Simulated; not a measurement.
# InSb (slab): what the fields show

```yaml
crystal:
  lattice:
    - [4.64532, 0.00000, 0.00000]
    - [-2.32266, 4.02297, 0.00000]
    - [0.00000, 0.00000, 19.04912]
  atoms:
    - { symbol: In, position: [0.33333, 0.66667, 0.27689] }
    - { symbol: Sb, position: [0.66667, 0.33333, 0.23623] }
    - { symbol: In, position: [0.55556, 0.44444, 0.56428] }
    - { symbol: Sb, position: [0.22222, 0.77778, 0.52362] }
```

A point of a scan over the structure, not its minimum; PAW files of the earlier set (soft_1).

Method: DFT PBE+D3(BJ), scalar-relativistic, plane waves, PAW.

Core electrons are frozen (PAW), and the valence fields are smoothed inside the atomic spheres.

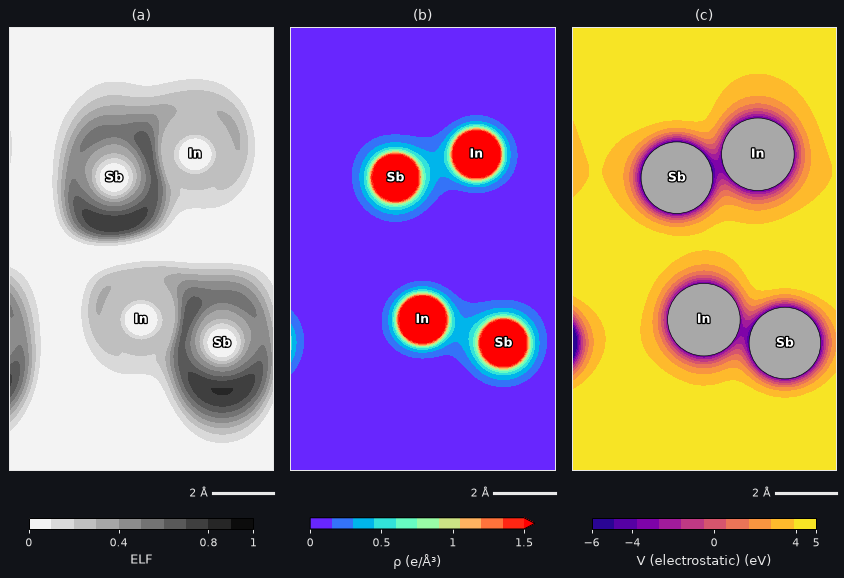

Figure 1. (a) ELF; (b) valence charge density (pseudo); (c) electrostatic potential energy of an electron on the (110) plane of the calculation cell, a cut from vacuum to vacuum. Grey discs cover the atomic cores in the potential map.

Question: Read the bonding off the picture.

Answer:
- Atoms in the plane: In and Sb.
- In–Sb (2.79 Å): ρ at the midpoint is about 0.37 e/Å³; the ELF is about 0.60 at the midpoint.
- The density dies away to nearly zero in the vacuum.
- The ELF also peaks beside Sb, away from the bonds: lone-pair regions.
- Outside the cores the potential energy rises away from the atoms and is highest in the vacuum; its zero is arbitrary.

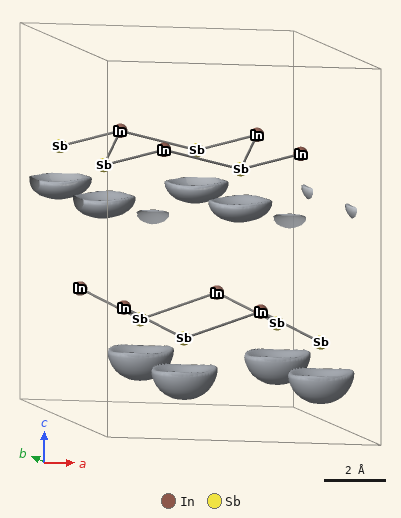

Figure 2. Isosurface of the electron localisation function at 0.7 (grey), seen slightly off an axis. Core shells and regions of very low density are left out. Sticks mark near contacts.

Question: Describe the localisation domains.

Answer: The ELF exceeds this value in two lobes on Sb, pointing away from the bonds (lone pairs), counted in one cell of 4 atoms. Counts are for one cell; the picture repeats the cell along the surface.

Timing: the PBE+D3(BJ) single point behind this (4 atoms in its input) needed 23 s (wall time) on one thread of Arm Neoverse V1, with a peak memory of 0.48 GiB. The command was `dft run input.yaml --threads 1 --pin off --max-ram 3072MiB --backend cpu --events-out ev --progress --plain --runs-dir out`. The host was shared, so the time is rough. The program was a development build.
